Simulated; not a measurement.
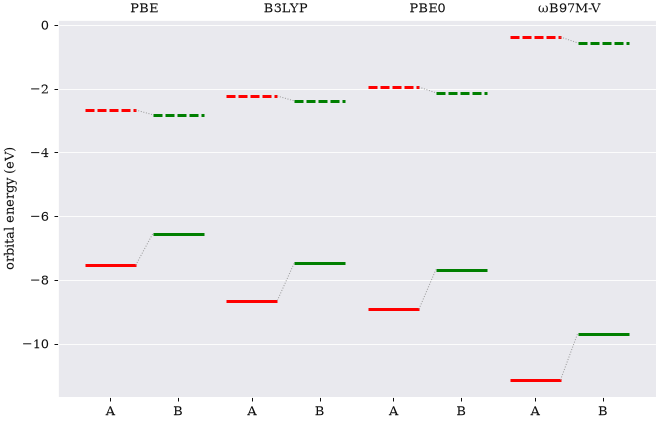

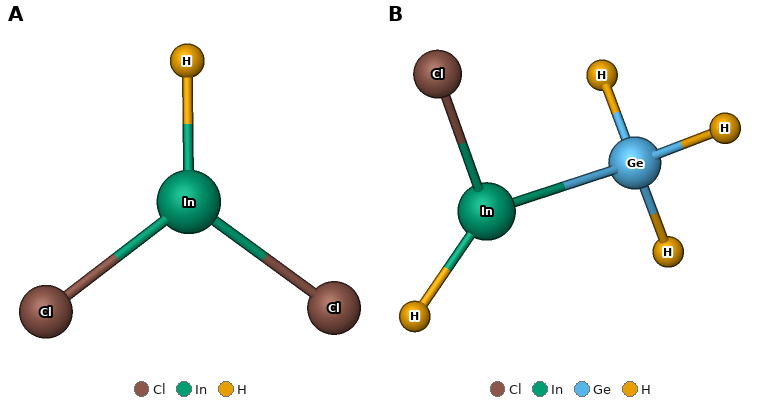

One change: A, InHCl₂ (SMILES [Cl][InH][Cl]), becomes B, InGeH₄Cl (SMILES [Cl][InH][GeH3]). Cl on In is replaced by GeH₃. HOMO (solid) and LUMO (dashed) computed in def2-TZVPP at PBE0-D4/def2-TZVP geometries, both minima by their frequencies, gas phase.

**What does the change do to HOMO and LUMO?**

PBE: the HOMO rises by 0.98 eV, the LUMO falls by 0.15 eV, and the separation goes from 4.87 to 3.74 eV. B3LYP: the HOMO rises by 1.18 eV, the LUMO falls by 0.15 eV, and the separation goes from 6.42 to 5.08 eV. PBE0: the HOMO rises by 1.24 eV, the LUMO falls by 0.18 eV, and the separation goes from 6.97 to 5.55 eV. ωB97M-V: the HOMO rises by 1.44 eV, the LUMO falls by 0.18 eV, and the separation goes from 10.76 to 9.13 eV.

**Do the functionals agree on the effect?**

They agree on the direction for both levels; the HOMO shift lies between 0.98 and 1.44 eV and the LUMO shift between −0.18 and −0.15 eV, while the separations themselves differ by up to 5.9 eV between functionals.

Note: core potentials past krypton; spin-orbit coupling is left out, and with In it can shift these values.
